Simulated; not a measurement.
Geometry relaxation, with input and output: C$_{4}$H$_{3}$N (part 2 of 2)

The same run, continued: C$_{4}$H$_{3}$N; RKS PBE-D4/def2-SVP.

Geometry of the input (Å):
```
C  0.9536  1.5717  1.0438
C  0.1999  0.9318  0.3595
N  -0.1721  -0.9253  -1.1297
C  -0.7061  0.2989  -0.4313
C  -0.8931  -1.1626  -0.1138
H  1.6157  2.1440  1.6472
H  0.3996  -1.1136  -1.9532
H  -1.4276  -1.7349  0.6208
```

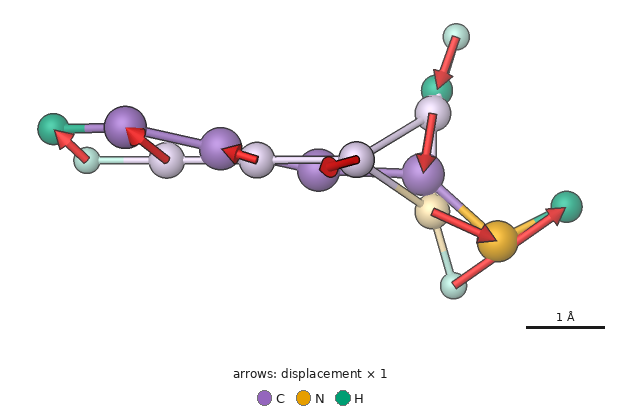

Figure 1. Start (faint) and end (solid) with the displacements as red arrows, at true length (ball-and-stick view, seen on its broad side). The two geometries are laid on each other by the best rigid fit. The atom that moves furthest after the best rigid fit is H7 (1.78 Å). Largest moves by element: H 1.78 Å, N 0.93 Å, C 0.84 Å. Among the contacts that change: N3–C4 1.507 → 2.495 Å, C4–C5 1.507 → 1.370 Å, C1–C2 1.202 → 1.293 Å, C5–H8 1.074 → 1.137 Å. Bonds break: N3–C4 (1.51 → 2.50 Å). Among the angles that change: N3–C5–C4 65.1° → 138.8°, C2–C4–C5 114.3° → 168.3°, C5–N3–H7 158.6° → 110.0°. After 55 geometry steps the energy has fallen by 194.9 kJ/mol. The largest force component goes from 3.9 to 0.016 eV/Å. The line search rejected the trial steps at points 14, 24, 27, 34, 39, 41, 44, 50 and more (counted from 0) and went back. (Atoms are counted from 1 in the order of the input.)

```
mean field -5669.84143590 eV, -208.3628296128 hartree, gradient 2.8e-5 eV, S^2 0.000000; 2 other end points of the search recorded, 0 dependent functions left out
the calculation of the forces begins
reference -5669.84146461 eV, -208.3628306679 hartree; 17, 17 occupied and 68, 68 virtual orbitals, 978 factors
Total energy: -5669.97376390 eV, -208.3676925770 hartree
Atom 0 at     0.616538     2.198897     1.500558 Å, force    -0.015512    -0.003809    -0.008765 eV/Å
Atom 1 at     0.401186     1.160466     0.761545 Å, force    -0.004965    -0.005443    -0.011301 eV/Å
Atom 2 at    -0.389139    -1.416554    -1.889114 Å, force     0.006203     0.011233     0.007382 eV/Å
Atom 3 at     0.029957     0.230268    -0.061849 Å, force     0.010827     0.011115     0.005170 eV/Å
Atom 4 at    -0.400208    -0.903515    -0.698717 Å, force    -0.013578    -0.012301    -0.004813 eV/Å
Atom 5 at     1.457556     2.509471     2.133601 Å, force     0.015165     0.002603     0.011937 eV/Å
Atom 6 at    -0.862633    -2.331835    -1.883659 Å, force    -0.001734    -0.005252    -0.000576 eV/Å
Atom 7 at    -0.883348    -1.437281     0.180979 Å, force     0.003593     0.001854     0.000966 eV/Å
Dipole moment:     0.014596    -0.285063     0.420623 e Å
```

### Trajectory as extended XYZ (Å, eV, eV/Å), 13 of the 56 frames kept, from step=1 to step=56
```
8
Properties=species:S:1:pos:R:3:forces:R:3 step=1 energy=-5667.95378
C     0.9536    1.5717    1.0438    1.7691   1.5036   1.5352
C     0.1999    0.9318    0.3595   -0.2902  -0.0559  -0.0814
N    -0.1721   -0.9253   -1.1297    1.9683  -1.8081  -2.1078
C    -0.7061    0.2989   -0.4313   -2.8946  -1.7491   0.4799
C    -0.8931   -1.1626   -0.1138   -0.8228   3.9215  -0.5697
H     1.6157    2.1440    1.6472    0.4081   0.3775   0.3598
H     0.3996   -1.1136   -1.9532   -0.2305  -0.7945   0.0146
H    -1.4276   -1.7349    0.6208    0.0927  -1.3952   0.3693
8
Properties=species:S:1:pos:R:3:forces:R:3 step=6 energy=-5669.28914
C     1.0614    1.8780    1.2044   -0.2576  -0.2447  -0.1438
C     0.2983    1.0554    0.6543    0.4166   0.2998   0.0747
N    -0.0123   -1.1457   -1.2065    1.6877  -0.6288  -2.3254
C    -0.6238    0.2771    0.0544   -0.9621  -1.4453   0.0674
C    -0.8554   -1.0993   -0.2475   -0.9206  -0.0185   0.6363
H     1.7065    2.5911    1.6947    0.0428   0.0250   0.0192
H    -0.0017   -1.6170   -2.1734   -0.5265   0.7218   1.6775
H    -1.6030   -1.9296    0.0629    0.5196   1.2906  -0.0058
8
Properties=species:S:1:pos:R:3:forces:R:3 step=10 energy=-5669.71190
C     1.0275    1.9147    1.2029   -0.0503  -0.0348  -0.0438
C     0.3008    1.0298    0.7060   -0.0337  -0.0126   0.0350
N     0.1812   -1.2298   -1.2253   -0.2212   0.0322   0.1213
C    -0.6032    0.1503    0.2395    0.0279  -0.1413  -0.0922
C    -0.7653   -1.1163   -0.2910    0.1921   0.0370  -0.0435
H     1.6833    2.6573    1.6355    0.0089  -0.0038   0.0073
H    -0.2073   -1.6186   -2.1094    0.0003   0.0034   0.0556
H    -1.6471   -1.7775   -0.1150    0.0761   0.1199  -0.0398
8
Properties=species:S:1:pos:R:3:forces:R:3 step=15 energy=-5669.71508 accepted=F
C     1.0082    1.9636    1.2525   -0.1283  -0.0964   0.0064
C     0.3076    1.0535    0.7462    0.1960   0.0549  -0.0154
N     0.1442   -1.2387   -1.3466   -0.3809  -0.2971  -0.2513
C    -0.5535    0.1682    0.2450   -0.1735   0.0844   0.0748
C    -0.7108   -1.0798   -0.3445    0.2441  -0.0403  -0.2095
H     1.6741    2.6820    1.7114    0.0142  -0.0080  -0.0276
H    -0.3057   -1.8209   -2.1015    0.2520   0.3027   0.4009
H    -1.5942   -1.7179   -0.1191   -0.0235  -0.0002   0.0218
8
Properties=species:S:1:pos:R:3:forces:R:3 step=19 energy=-5669.73418
C     0.9920    1.9327    1.2601   -0.0648  -0.0135  -0.1287
C     0.2502    1.0749    0.7224    0.1393   0.0798   0.0747
N     0.1150   -1.1594   -1.3807    0.1663  -0.1011  -0.3366
C    -0.6766    0.2462    0.2213   -0.0174   0.0181   0.1913
C    -0.6899   -1.0371   -0.3572   -0.3266  -0.0792   0.0450
H     1.7379    2.5847    1.6995   -0.0512  -0.0635   0.0117
H    -0.2529   -1.8787   -2.0364    0.0862   0.0522   0.1088
H    -1.5058   -1.7534   -0.0857    0.0682   0.1072   0.0338
8
Properties=species:S:1:pos:R:3:forces:R:3 step=24 energy=-5669.74671
C     0.9559    1.9578    1.2839   -0.0212   0.0893   0.0519
C     0.2248    1.0810    0.7589   -0.0311  -0.0831  -0.0529
N     0.0752   -1.1368   -1.4746   -0.0213  -0.0007   0.0327
C    -0.7068    0.2719    0.2391    0.0625   0.0164  -0.0038
C    -0.6744   -0.9883   -0.4109    0.0198   0.0184  -0.0338
H     1.7739    2.5351    1.6986    0.0093  -0.0352  -0.0148
H    -0.2394   -1.9844   -1.9817    0.0062   0.0100  -0.0144
H    -1.4394   -1.7264   -0.0699   -0.0242  -0.0150   0.0350
8
Properties=species:S:1:pos:R:3:forces:R:3 step=29 energy=-5669.79835
C     0.8215    2.0866    1.3955    0.3636   0.3824   0.3199
C     0.2309    1.1355    0.7879   -0.3479  -0.5326  -0.2749
N    -0.0506   -1.2091   -1.6666   -0.2711  -0.1418   0.2081
C    -0.5949    0.3192    0.1455    0.3503   0.0995   0.0040
C    -0.6081   -0.9327   -0.5165    0.0918   0.1051  -0.0473
H     1.7904    2.4358    1.7929   -0.3604  -0.1902  -0.1933
H    -0.3405   -2.1707   -1.9312    0.0716   0.1441   0.0188
H    -1.2788   -1.6546    0.0358    0.1022   0.1334  -0.0353
8
Properties=species:S:1:pos:R:3:forces:R:3 step=33 energy=-5669.91326
C     0.6723    2.1704    1.4795    0.2119   0.3324   0.2609
C     0.3038    1.1814    0.7428   -0.2176  -0.1912   0.0310
N    -0.2496   -1.3508   -1.8413   -0.2564   0.1033   0.7449
C    -0.2935    0.3285   -0.0298    0.2517   0.2241  -0.0867
C    -0.4696   -0.8898   -0.6369   -0.1661  -0.2283  -0.6426
H     1.6208    2.3497    2.0021    0.0227   0.0928   0.0516
H    -0.6149   -2.3118   -1.8652    0.0417  -0.2400  -0.1488
H    -0.9993   -1.4676    0.1921    0.1121  -0.0931  -0.2103
8
Properties=species:S:1:pos:R:3:forces:R:3 step=38 energy=-5669.95501
C     0.6470    2.1983    1.5016    0.2995   0.0413   0.1875
C     0.3232    1.1867    0.7574   -0.0207   0.0694   0.0292
N    -0.3235   -1.3960   -1.8503    0.0809   0.0053  -0.2547
C    -0.1834    0.3276   -0.0684    0.0476  -0.0997  -0.0305
C    -0.4540   -0.8801   -0.6743   -0.2039  -0.1390   0.2508
H     1.5847    2.3812    2.0655   -0.2741  -0.0036  -0.1344
H    -0.6832   -2.3604   -1.8807   -0.0475  -0.0005   0.1071
H    -0.9409   -1.4476    0.1927    0.1182   0.1266  -0.1550
8
Properties=species:S:1:pos:R:3:forces:R:3 step=42 energy=-5669.95647 accepted=F
C     0.6230    2.1624    1.5173    0.2496   0.4710   0.2480
C     0.3860    1.1726    0.7362   -0.2068  -0.2792  -0.1758
N    -0.3473   -1.4301   -1.8733   -0.3096  -0.1115  -0.0452
C    -0.0646    0.2882   -0.0995    0.1023   0.1500   0.1593
C    -0.4203   -0.8806   -0.7021    0.1186  -0.2647  -0.1860
H     1.4875    2.4580    2.1257   -0.0439  -0.0086   0.0543
H    -0.8284   -2.3447   -1.8583    0.1651   0.0258  -0.0115
H    -0.8660   -1.4159    0.1975   -0.0755   0.0172  -0.0431
8
Properties=species:S:1:pos:R:3:forces:R:3 step=47 energy=-5669.97216
C     0.6287    2.1829    1.5109    0.0414   0.0414   0.0536
C     0.3936    1.1678    0.7516   -0.0295  -0.0236  -0.0145
N    -0.3917   -1.4303   -1.8924   -0.0177   0.0188   0.0975
C    -0.0126    0.2606   -0.0850    0.0459   0.0034  -0.0340
C    -0.4043   -0.8890   -0.7132   -0.0261  -0.0688  -0.0505
H     1.4672    2.4919    2.1499   -0.0356  -0.0175  -0.0397
H    -0.8437   -2.3575   -1.8613    0.0259   0.0513  -0.0092
H    -0.8673   -1.4164    0.1828   -0.0043  -0.0050  -0.0033
8
Properties=species:S:1:pos:R:3:forces:R:3 step=51 energy=-5669.90441 accepted=F
C     0.6047    2.1815    1.4538    0.4043   1.5449   1.2460
C     0.4348    1.1550    0.7269   -0.2716  -0.8562  -0.7772
N    -0.4038   -1.3623   -1.8763    0.0320  -0.4263   0.1049
C     0.0424    0.2343   -0.0755   -0.1615  -0.3904   0.0566
C    -0.4102   -0.9166   -0.6581    0.0300   0.1996  -0.5251
H     1.4210    2.4606    2.1291    0.0888   0.1264   0.0589
H    -0.8226   -2.3030   -1.8763   -0.1556  -0.0618  -0.1427
H    -0.8963   -1.4396    0.2197    0.0336  -0.1361  -0.0215
8
Properties=species:S:1:pos:R:3:forces:R:3 step=56 energy=-5669.97373
C     0.6165    2.1989    1.5006   -0.0155  -0.0038  -0.0088
C     0.4012    1.1605    0.7615   -0.0050  -0.0054  -0.0113
N    -0.3891   -1.4166   -1.8891    0.0062   0.0112   0.0074
C     0.0300    0.2303   -0.0618    0.0108   0.0111   0.0052
C    -0.4002   -0.9035   -0.6987   -0.0136  -0.0123  -0.0048
H     1.4576    2.5095    2.1336    0.0152   0.0026   0.0119
H    -0.8626   -2.3318   -1.8837   -0.0017  -0.0053  -0.0006
H    -0.8833   -1.4373    0.1810    0.0036   0.0019   0.0010
```

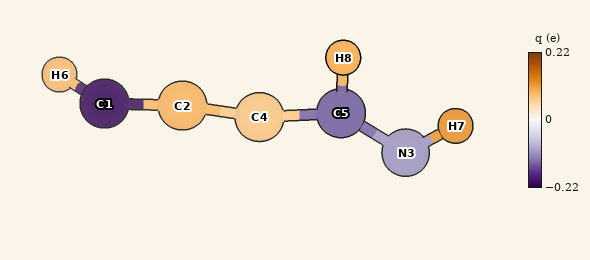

Figure 2. Mulliken charges, as the colour of each atom (ball-and-stick view, seen at a tilt; atoms are numbered from 1 in the order of the input). By element: C −0.21 to +0.09, N −0.11 and H +0.09 to +0.11 e.

### Key numbers

| quantity | value |
| --- | --- |
| outcome | converged |
| total energy | −5669.9738 eV |
| mean-field energy | −5669.8415 eV |
| dispersion energy | −0.1323 eV |
| SCF solution under orbital rotations | stable |
| largest force (length of the vector) at the end | 0.019 eV/Å |
| dipole moment | 2.44 D |
| hardware | 2 threads of Intel Xeon @ 2.50GHz, 11 GiB of memory available, shared host |
| wall time | 79 s (CPU time 2.5 min) |
| peak memory | 0.14 GiB |
